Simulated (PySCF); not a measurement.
# Atomic calculation for Au³⁺

System: Au³⁺, configuration 1s2 2s2 2p6 3s2 3p6 3d10 4s2 4p6 4d10 4f14 5s2 5p6 5d8, multiplicity 3.
Method: unrestricted M06-L, x2c-TZVPPall plus 1 even-tempered diffuse shell per l, spin-free X2C-1e, Gaussian nucleus (PySCF).

### Input file
```python
from pyscf import gto, scf, dft, mp, cc
import basis_set_exchange as bse
mol = gto.M(atom="Au 0 0 0", charge=3, spin=2, symmetry="D2h",
            basis=gto.basis.parse(bse.get_basis("x2c-TZVPPall", elements=["Au"], fmt="nwchem", augment_diffuse=1)),
            nucmod="G")
mf = dft.UKS(mol, xc="M06L").sfx2c1e()
mf.irrep_nelec = {'Ag': (11, 9), 'B1g': (3, 3), 'B2g': (3, 3), 'B3g': (3, 3), 'Au': (1, 1), 'B1u': (6, 6), 'B2u': (6, 6), 'B3u': (6, 6)}
mf.kernel()
```

The script is an equivalent of what the driver set up; the driver started from orbitals of its own, so the log can be shorter than this script's would be, and it computed the properties (radii, ⟨L²⟩, response) afterwards. It held the occupations shell by shell, which the script's counts by irreducible representation don't always enforce.

Hardware: 1 CPU thread, shared host.

### Log (extracts)
```
damping factor = 0
level_shift factor = 0
DIIS = <class 'pyscf.scf.diis.CDIIS'>
diis_start_cycle = 1
diis_space = 10
diis_damp = 0
SCF conv_tol = 1e-09
SCF conv_tol_grad = None
number electrons alpha = 39  beta = 37
XC functionals = M06L
    Y. Zhao and D. G. Truhlar.,  J. Chem. Phys. 125, 194101 (2006)
    Y. Zhao and D. G. Truhlar.,  J. Chem. Phys. 125, 194101 (2006)
    Y. Zhao and D. G. Truhlar.,  Theor. Chem. Acc. 120, 215 (2008)
cycle= 1 E= -19011.6591093797  delta_E= -0.0141  |g|= 0.118  |ddm|= 0.187
cycle= 2 E= -19011.6593967933  delta_E= -0.000287  |g|= 0.0827  |ddm|= 0.0507
cycle= 3 E= -19011.659774325  delta_E= -0.000378  |g|= 0.0101  |ddm|= 0.028
cycle= 4 E= -19011.6597882451  delta_E= -1.39e-05  |g|= 0.000475  |ddm|= 0.0055
cycle= 5 E= -19011.6597882784  delta_E= -3.33e-08  |g|= 1.35e-05  |ddm|= 0.000245
cycle= 6 E= -19011.6597882784  delta_E= -2.55e-11  |g|= 7.68e-07  |ddm|= 9.19e-06
converged SCF energy = -19011.6597882784  <S^2> = 2.0018912  2S+1 = 3.0012605
```

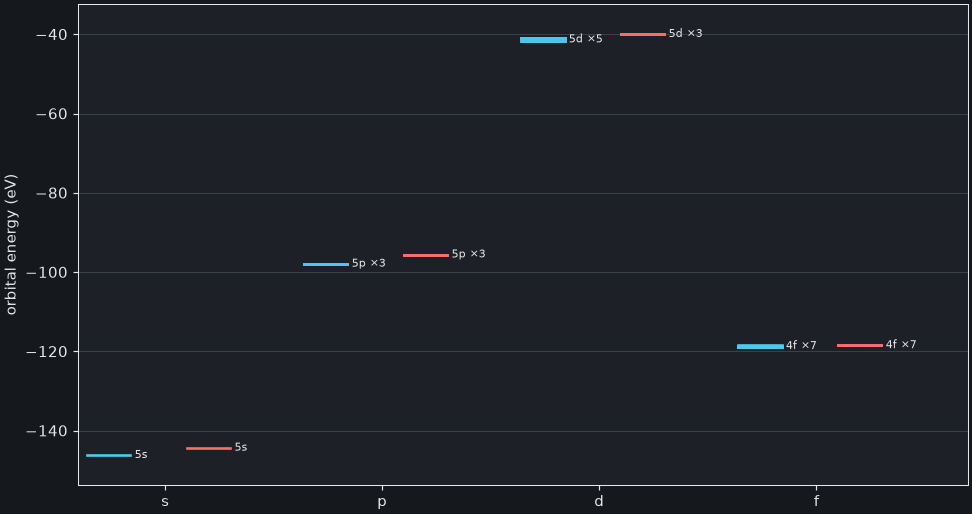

**Figure 1.** Orbital energies of the mean field, from the top down to −146.1 eV, by angular momentum, α spin at the left of each column and β at the right; ×n counts the orbitals under one label. The highest filled orbital is 5d β at −39.9 eV, the lowest empty one d β at −37.8 eV.

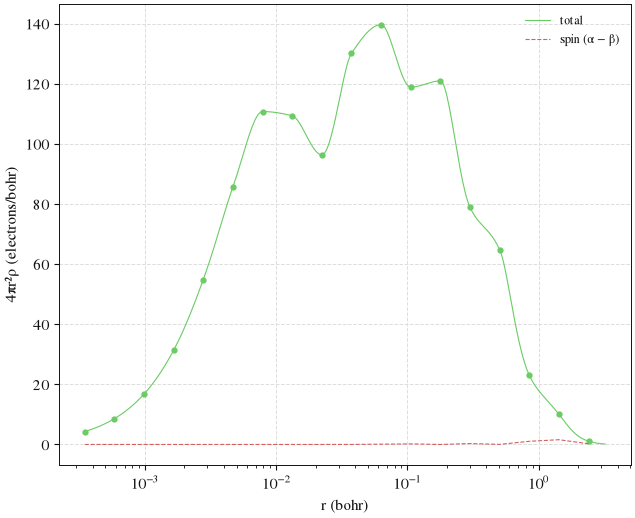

**Figure 2.** Spherically averaged radial density 4πr²ρ of the mean field and its spin part; markers are the stored points, which are sparse, and the line is a monotone interpolation between them. The largest stored value is 140 electrons/bohr at r = 0.063 bohr. Root-mean-square radii of the shells: 4p 0.460, 4d 0.492, 4f 0.549, 5s 0.986, 5p 1.13, 5d 1.53 bohr.

### Summary

| quantity | value |
| --- | --- |
| outcome | converged |
| total energy | −19011.6598 hartree |
| ⟨S²⟩ | 2.002 |
| ⟨L²⟩ | 12.02 |
| SCF iterations | 6 |
| CPU time | 12 s (integrals apart) |

### Remarks

Radii and densities are those of the two-component orbitals, without the picture-change correction, so the innermost s shells come out slightly too small (about 1 % for 1s near Z = 40, more for heavier atoms).
